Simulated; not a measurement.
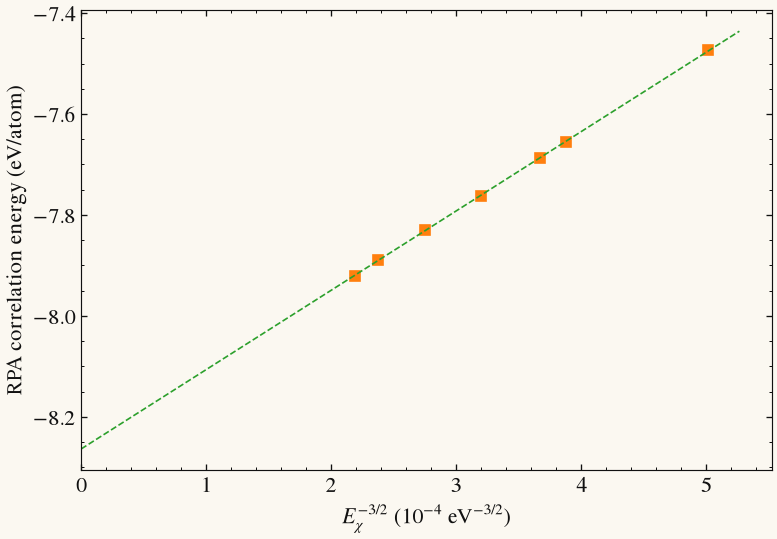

RPA correlation energy at response cutoffs from 158 to 275 eV.
System: C (P-1, 2 atoms in the cell).
Method: RPA correlation and exact exchange on PBE orbitals, hard PAW set made for 700 eV-dev; 73 empty bands, 2×2×2 k-mesh.

Extrapolate to the basis limit.

Answer. About −8.26 eV per atom by a fit through all points (−8.28 from the last two alone), at the number of bands used. The largest cutoff gives −7.92, so about 340 meV per atom (4.2 %) is still missing. The error falls as the cutoff to the power −3/2, which is why the points lie on a line here.
